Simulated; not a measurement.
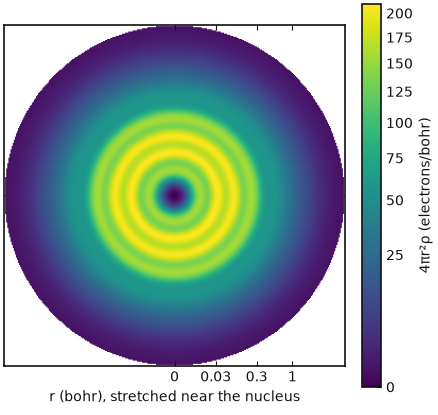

**Figure 1.** The radial density 4πr²ρ as a disc about the nucleus, with the radius drawn as r to the power 0.3. There are 5 maxima, at r = 0.00670, 0.0357, 0.102, 0.243 and 0.554 bohr, parted by minima at 0.0143, 0.0629, 0.177 and 0.492 bohr, inside which lie 1.8, 10.6, 30.4 and 63.5 electrons. The outermost maximum rises little above the minimum before it. The configuration has 7 principal shells, so not every shell has a maximum of its own.

# Lr²⁺: atomic calculation

- system: the Lr²⁺ ion in the configuration [Rn] 5f14 7s1 (high spin).
- method: scalar-relativistic Kohn-Sham, exchange-only LDA, spin-polarised, spherical densities, finite nucleus (the in-house radial solver)

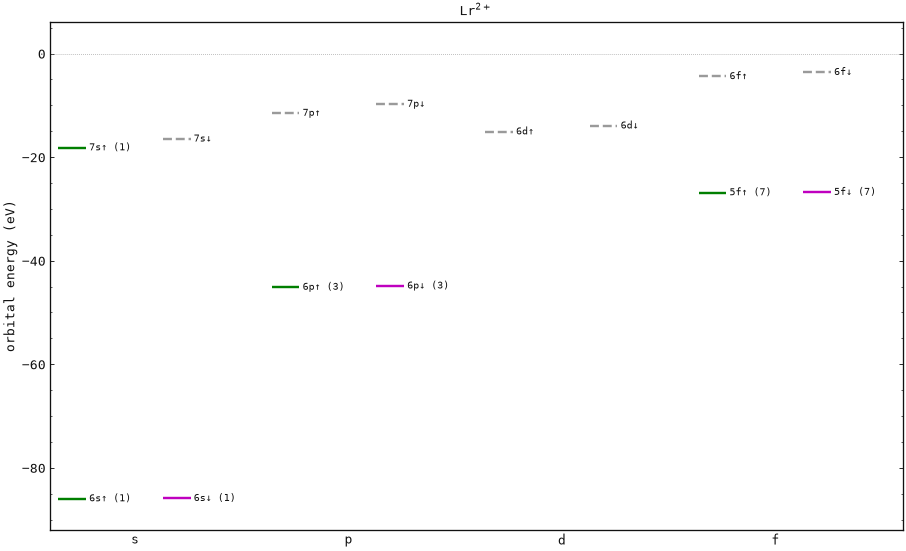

**Figure 2.** The outer levels are drawn by angular momentum (occupations in brackets, up spins at the left of each column and down spins at the right, empty levels dashed). The highest occupied level is 7s up at −18.2 eV. The highest 5 occupied levels, from the top down, are 7s up (−18.2 eV), 5f down (−26.8 eV), 5f up (−26.8 eV), 6p down (−44.8 eV), 6p up (−45.1 eV). The lowest empty level drawn is 7s down at −16.5 eV. The largest exchange splitting (down less up) among the shells drawn in both spins is that of 7p, 1.75 eV.

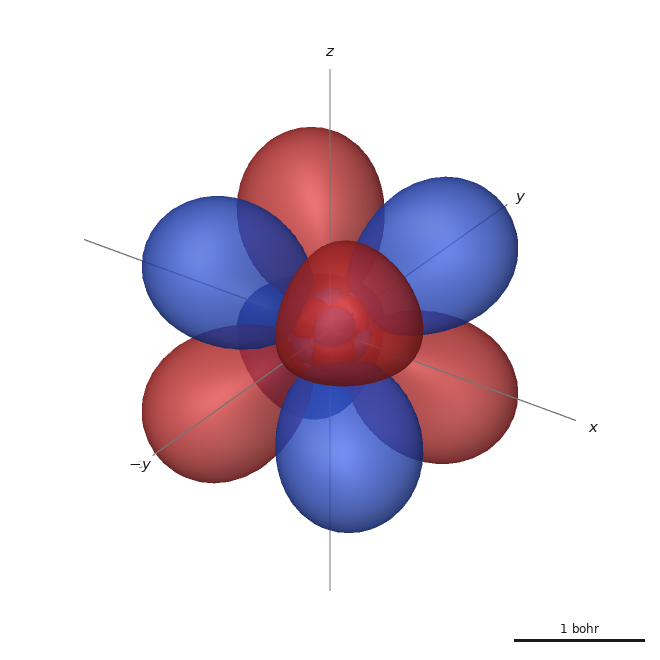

**Figure 3.** The 5f(xyz) orbital of down spin. The surface of constant |ψ| that holds about 85 % of the electron is drawn, blue where ψ is positive and red where it is negative. The radial function comes from the spherical calculation and is multiplied by a real spherical harmonic; the overall sign is chosen so that the largest lobe of P(r) is positive; at the scalar-relativistic level it is the large component. It has the three coordinate planes as nodes and 1 radial node, at r = 0.350 bohr. The outermost maximum of P² lies at 0.763 bohr, ⟨r⟩ = 0.987 bohr, 90 % of the charge lies within 1.57 bohr, and the eigenvalue is −26.8 eV, with 7 electrons in the shell for this spin.

Input and output of the run follow.

The input:
```
Z 103
configuration [Rn] 5f14 7s1 6d0 7p0 6f0
relativity scalar-relativistic
functional lda,
spin polarised
nucleus finite rms 5.9465 fm
c 137.035999084
```

Energies in input and log are in hartree, lengths in bohr (the nuclear radius in fm).

Output:
```
1s      1   1.0000       -5646.57280112
2s      1   1.0000       -1105.31427849
2p      1   3.0000        -876.07296569
3s      1   1.0000        -289.13584691
3p      1   3.0000        -227.07278542
3d      1   5.0000        -182.35186963
4s      1   1.0000         -78.64984889
4p      1   3.0000         -58.47756123
4d      1   5.0000         -41.44581810
4f      1   7.0000         -24.54388553
5s      1   1.0000         -18.83457426
5p      1   3.0000         -12.27884619
5d      1   5.0000          -6.35330937
5f      1   7.0000          -0.98593999
6s      1   1.0000          -3.15821464
6p      1   3.0000          -1.65732809
7s      1   1.0000          -0.66706979
6d      1   0.0000          -0.55421760
7p      1   0.0000          -0.42258340
6f      1   0.0000          -0.16183711
1s      2   1.0000       -5646.57232945
2s      2   1.0000       -1105.31403919
2p      2   3.0000        -876.07277071
3s      2   1.0000        -289.13581469
3p      2   3.0000        -227.07277174
3d      2   5.0000        -182.35182318
4s      2   1.0000         -78.64967181
4p      2   3.0000         -58.47733754
4d      2   5.0000         -41.44558351
4f      2   7.0000         -24.54372153
5s      2   1.0000         -18.83454114
5p      2   3.0000         -12.27877868
5d      2   5.0000          -6.35302241
5f      2   7.0000          -0.98346018
6s      2   1.0000          -3.15586802
6p      2   3.0000          -1.64819002
7s      2   0.0000          -0.60491079
6d      2   0.0000          -0.51211034
7p      2   0.0000          -0.35820888
6f      2   0.0000          -0.13232456
Etot -37462.35358533675
Ekin 46560.01054191771
Encl -97119.9837751275
Eh 13650.376923848777
Exc -552.7572759757338
err 9.336116142583452e-09
it 16
```

Summary:

```tsv
quantity	value
outcome	converged
total energy	−37462.3536 hartree
kinetic energy	46560.0105 hartree
electron–nucleus energy	−97119.9838 hartree
Hartree energy	13650.3769 hartree
exchange–correlation energy	−552.757276 hartree
radius at density 0.001 e/bohr³	4.04 bohr
SCF iterations	16
hardware	1 CPU thread, shared host
wall time	13 s
```
